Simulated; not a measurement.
# Bond angles in 63SiO₂–14B₂O₃–11Na₂O–11CaO (mol %) glass

A 63SiO₂–14B₂O₃–11Na₂O–11CaO (mol %) glass at 2.50 g/cm³. The cell comes from a melt at 3000 K, run with Guillot and Sator's pair potential (2007) with the boron terms of Wang and co-workers (2018) and cooled to 300 K at 30 K/ps; the structure is a snapshot at 300 K.

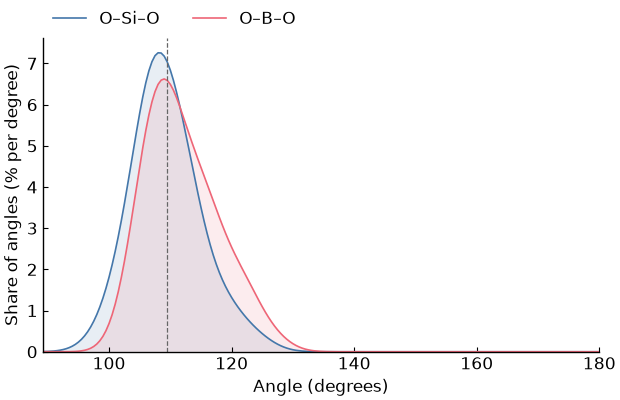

The O–Si–O angles average 109.4° with a standard deviation of 5.2°; every Si atom has four neighbours, and a regular tetrahedron has 109.5° (dashed). The O–B–O angles average 111.9° with a standard deviation of 5.6°; 6 of the 10 B atoms have four neighbours and 4 three, counted to 2.0 Å. The curves are smoothed by 3°.

Unless a measurement is named, the values are calculated.

Measured cost: 26 s on 8 threads of Arm Neoverse N1, shared host (SCF, PBE, Na8Ca4Si22B10O67, 111 atoms, k-mesh 1×1×1, cutoff 420 eV).
